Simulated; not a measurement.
# Sc2GeSe: what a guessed cell relaxes into, part 3 of 3

Aim: relax a trial structure of Sc2GeSe and see where it ends.

DFT PBE, scalar-relativistic, plane waves, PAW. Earlier steps stand in the parts before.

## Step 4: Another rough relaxation

The end of the coarse run is made exact in the group found at a tolerance of 0.06 Å and reduced to its primitive cell.

File input.yaml:

```yaml
crystal:
  lattice:
    - [4.9685008044, 0.0, 0.0]
    - [0.0, 4.9685008044, 0.0]
    - [0.0, 0.0, 3.388046885]
  atoms:
    - { symbol: Sc, position: [0.5, 0.0, 0.6873676576] }
    - { symbol: Sc, position: [0.0, 0.5, 0.6873676576] }
    - { symbol: Ge, position: [0.5, 0.5, 0.2607597308] }
    - { symbol: Se, position: [0.0, 0.0, 0.9742580941] }
basis:
  ecutwfc: 420
kpoints:
  mp_grid: { grid: [4, 4, 6] }
hamiltonian:
  xc: pbe
scf:
  occupations: { method: gaussian, width: 0.1 }
  lower_state_search: "off"
output:
  forces: true
  stress: true
  eigenvalues: true
relax:
  adjacent_minimum: "off"
  f_tol: 0.04
  max_steps: 70
  cell: { stress_tol: 0.4 }
```

Started as:

```
$ dft run input.yaml --threads 1 --pin off --max-ram 2560MiB --backend cpu --events-out ev --progress --plain --runs-dir out
```

What it wrote (excerpt; [...] marks lines left out):

```text
Warning: RAYON_NUM_THREADS=1 ignored (pool sized by the plan → 1); use --threads N
[...]
Pseudopotentials: kind: paw
Pseudopotential: Sc, paw, valence charge 11, recommended cutoff 420 eV (normal), Sc.paw
Pseudopotential: Ge, paw, valence charge 14, recommended cutoff 420 eV (normal), Ge.paw
Pseudopotential: Se, paw, valence charge 16, recommended cutoff 420 eV (normal), Se.paw
Functional definition: PBE
[...]
Crystal: 4 atoms, lattice volume = 83.637 Å³
[...]
  cell:  # Å, volume = 84.3879 Å³
    - [4.952373321415449, 0.0, 2.0513373125754517e-35]
    - [0.0, 4.952373321415449, 0.0]
    - [1.3988177250169173e-35, 0.0, 3.44075440714242]
  atoms:
    - { symbol: Sc, position: [0.5, 0.0, 0.6864487149379215] }
    - { symbol: Sc, position: [-3.8762798280754484e-34, 0.5, 0.6864487149379215] }
    - { symbol: Ge, position: [0.5, 0.5, 0.2628952200446545] }
    - { symbol: Se, position: [-3.8762798280754484e-34, 0.0, 0.9739604901795026] }
```

It took 23 s on 1 thread of Arm Neoverse V1, shared host; peak memory 0.37 GiB.

Step by step:

| step | E - E(step 1) (eV/cell) | largest force component (eV/Å) | pressure (GPa) | volume (Å³) |
| --- | --- | --- | --- | --- |
| 1 | 0.0000 | 0.0220 | 0.17 | 83.64 |
| 2 | -0.0027 | 0.0224 | -0.11 | 84.39 |
| 3 | -0.0028 | 0.0224 | -0.11 | 84.39 |

Step 1 is the start. Step 3 repeats the geometry before it on a plane-wave basis chosen anew for that cell, so its energy need not be comparable with the rows above.

|  | before | after | change |
| --- | --- | --- | --- |
| a (Å) | 4.969 | 4.952 | -0.3 % |
| b (Å) | 4.969 | 4.952 | -0.3 % |
| c (Å) | 3.388 | 3.441 | +1.6 % |
| volume (Å³/atom) | 20.91 | 21.10 | +0.9 % |
| shortest distance (Å) | 2.668 | 2.666 | 0.0 % |
| space group (0.01 Å) | P4mm | P4mm | same |

Forces and stress were held to the start's 8 operations: a distortion of lower symmetry was not tested.

## Step 5: Spin check on a coarse mesh

File input.yaml:

```yaml
crystal:
  lattice:
    - [4.9523733214, 0.0, 0.0]
    - [0.0, 4.9523733214, 0.0]
    - [0.0, 0.0, 3.4407544071]
  atoms:
    - { symbol: Sc, position: [0.5, 0.0, 0.6864487149], spin: 1.0 }
    - { symbol: Sc, position: [0.0, 0.5, 0.6864487149], spin: 1.0 }
    - { symbol: Ge, position: [0.5, 0.5, 0.26289522] }
    - { symbol: Se, position: [0.0, 0.0, 0.9739604902] }
basis:
  ecutwfc: 420
kpoints:
  mp_grid: { grid: [4, 4, 6] }
hamiltonian:
  xc: pbe
scf:
  occupations: { method: gaussian, width: 0.1 }
  lower_state_search: "off"
output:
  forces: true
  stress: true
  eigenvalues: true
  populations: true
magnetization:
  spin_polarized: true
```

Started as:

```
$ dft run input.yaml --threads 1 --pin off --max-ram 2560MiB --backend cpu --events-out ev --progress --plain --runs-dir out
```

What it wrote (excerpt; [...] marks lines left out):

```text
[...]
SCF converged after 18 iterations
Magnetization: 0.0000 μB (26.0000 up, 26.0000 down)
Absolute magnetization: 0.0000 μB (∫|ρ↑−ρ↓|, with the PAW one-centre terms)
Spin contamination: 0.0000 ħ² per cell (⟨S²⟩ above its minimum at these occupations)
[...]
       -0.045658       0.000000       0.000000
        0.000000      -0.045658       0.000000
        0.000000       0.000000      -0.238217
  P = ⅓ Tr σ = -0.1098 GPa (-1.098 kbar)
--- Band table (eV; the first three rows and the last of 48) ---
[...]
--- Löwdin populations: 4 sites ---
  site symbol       q [e]    m [muB]
     0     Sc     10.2915     0.0000
     1     Sc     10.2915     0.0000
     2     Ge     14.8624    -0.0000
     3     Se     16.3951    -0.0000
  spilling = 0.003066 (of n_electrons = 52.000000)
```

Run time: 30 s. Hardware: 1 thread of Arm Neoverse V1, shared host; peak memory 0.4 GiB.

Per atom:

```
atom  Löwdin electrons
 Sc1             10.29
 Sc2             10.29
 Ge3             14.86
 Se4             16.40
```

The Löwdin counts miss 0.16 of the 52 electrons, which the atomic orbitals do not span, so they are no charges.

The same cell is solved with trial moments on Sc. The largest site moment that stays is 0.00 μB and the cell's total 0.00 μB. The workflow keeps spin only above 0.25 μB on a site, so the next run goes without spin.

## Step 6: Full relaxation

The end of the coarse run is made exact in the group found at a tolerance of 0.06 Å and reduced to its primitive cell.

File input.yaml:

```yaml
crystal:
  lattice:
    - [4.9523733214, 0.0, 0.0]
    - [0.0, 4.9523733214, 0.0]
    - [0.0, 0.0, 3.4407544071]
  atoms:
    - { symbol: Sc, position: [0.5, 0.0, 0.6864487149] }
    - { symbol: Sc, position: [0.0, 0.5, 0.6864487149] }
    - { symbol: Ge, position: [0.5, 0.5, 0.26289522] }
    - { symbol: Se, position: [0.0, 0.0, 0.9739604902] }
basis:
  ecutwfc: 420
kpoints:
  mp_grid: { grid: [10, 10, 14] }
hamiltonian:
  xc: pbe
scf:
  occupations: { method: gaussian, width: 0.1 }
output:
  forces: true
  stress: true
  eigenvalues: true
relax:
  adjacent_minimum: "off"
  f_tol: 0.01
  max_steps: 80
  cell: { stress_tol: 0.05 }
```

Started as:

```
$ dft run input.yaml --threads 1 --pin off --max-ram 2560MiB --backend cpu --events-out ev --progress --plain --runs-dir out
```

What it wrote (excerpt; [...] marks lines left out):

```text
Warning: RAYON_NUM_THREADS=1 ignored (pool sized by the plan → 1); use --threads N
[...]
[... 5 set-up lines as earlier in the session ...]
[...]
Crystal: 4 atoms, lattice volume = 84.388 Å³
[...]
  cell:  # Å, volume = 83.8805 Å³
    - [4.978143750834834, 0.0, -1.3047029255315796e-33]
    - [0.0, 4.978143750834834, 0.0]
    - [-9.064668694463431e-34, 0.0, 3.3847459521808094]
  atoms:
    - { symbol: Sc, position: [0.5, 0.0, 0.6866936102572515] }
    - { symbol: Sc, position: [-3.952705310156142e-34, 0.5, 0.6866936102572515] }
    - { symbol: Ge, position: [0.5, 0.5, 0.2649206586508378] }
    - { symbol: Se, position: [-5.216598783657259e-34, 0.0, 0.9714452608346597] }
```

Run time: 3.7 min. Hardware: 1 thread of Arm Neoverse V1, shared host; peak memory 0.62 GiB.

Relaxation path:

| step | E - E(step 1) (eV/cell) | largest force component (eV/Å) | pressure (GPa) | volume (Å³) |
| --- | --- | --- | --- | --- |
| 1 | 0.0000 | 0.0386 | -0.11 | 84.39 |
| 2 | -0.0049 | 0.0324 | 0.02 | 83.89 |
| 3 | -0.0054 | 0.0067 | 0.02 | 83.88 |
| 4 | -0.0054 | 0.0066 | 0.02 | 83.88 |

Step 1 is the start. Step 4 repeats the geometry before it on a plane-wave basis chosen anew for that cell, so its energy need not be comparable with the rows above.

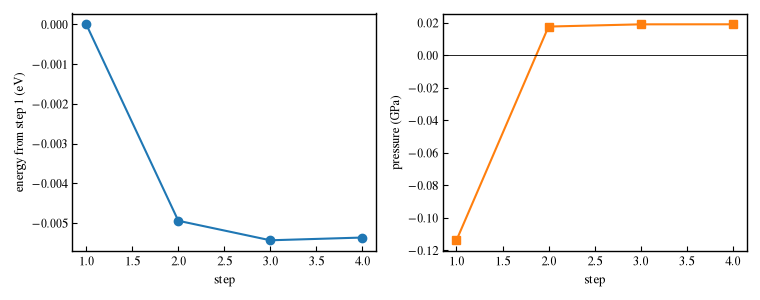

Energy and pressure along the relaxation.

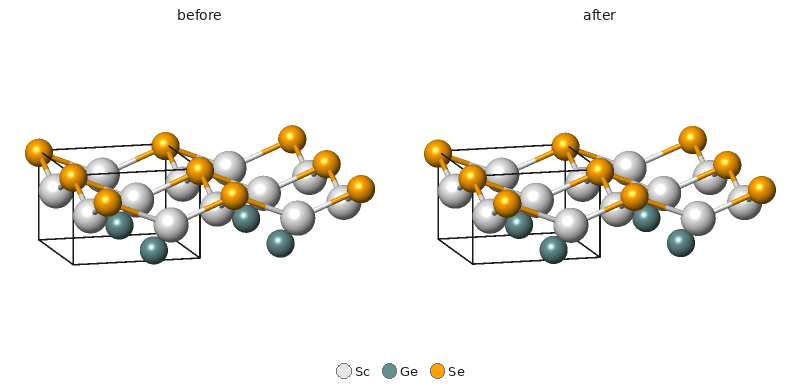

The structure before (left) and after (right) the relaxation, drawn at the same scale. The change is too small to see at this scale.

|  | before | after | change |
| --- | --- | --- | --- |
| a (Å) | 4.952 | 4.978 | +0.5 % |
| b (Å) | 4.952 | 4.978 | +0.5 % |
| c (Å) | 3.441 | 3.385 | -1.6 % |
| volume (Å³/atom) | 21.10 | 20.97 | -0.6 % |
| shortest distance (Å) | 2.666 | 2.669 | +0.1 % |
| space group (0.01 Å) | P4mm | P4mm | same |

Forces and stress were held to the start's 8 operations: a distortion of lower symmetry was not tested.

## Step 7: Outcome

This closing draws on all 3 parts. Changes of volume or cell count from the first structure of part 1.

| quantity | value |
| --- | --- |
| symmetry at the end (tolerance 0.05 Å) | space group P4mm (No. 99) |
| conventional cell | a = 4.978 Å, b = 4.978 Å, c = 3.385 Å, α = 90.00°, β = 90.00°, γ = 90.00° |
| volume | 20.97 Å³/atom |
| energy over the elements | -0.92 eV/atom |
| gap on the mesh | none (metal) |

In words: The space group P4mm (No. 99) is kept, and the volume per atom shrinks by 15.4 % from the first guess. It lies below the elements, which doesn't yet make it stable: competing phases were not computed in this session. No finished test with a distortion of lower symmetry is shown, so the end may be a saddle point. Other magnetic orders were not searched.
